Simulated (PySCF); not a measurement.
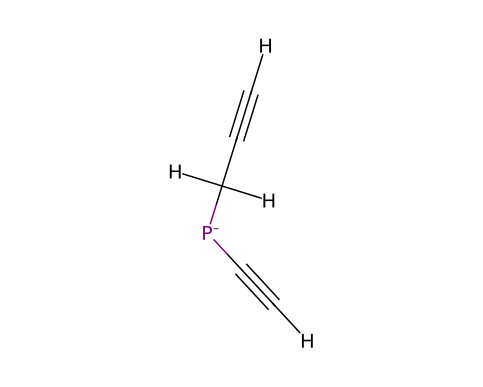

State: charge −1, singlet. Computed geometry: GFN2-xTB optimisation. No frequency run is at hand to confirm it as a minimum. Method: ωB97X-D/def2-SVPD, gas phase (PySCF 2.14.0).

What does the calculation give?

The species is C5H4P(-) (`C#CC[P-]C#C`).
- HOMO energy (Kohn–Sham orbital): −1.31 eV
- mean static polarisability: 101.8 bohr³

The geometry is semi-empirical. Around P such bond lengths and angles can be off by a tenth of an ångström or more and by several degrees, and values that hang on the shape move with them.

Run time: the TDDFT wB97X-D/def2-SVPD run behind this (10 atoms in its input) took 88 s of wall time on one thread of Intel Xeon at 2.5 GHz, with a peak memory of 0.69 GiB. The host was shared with other jobs.
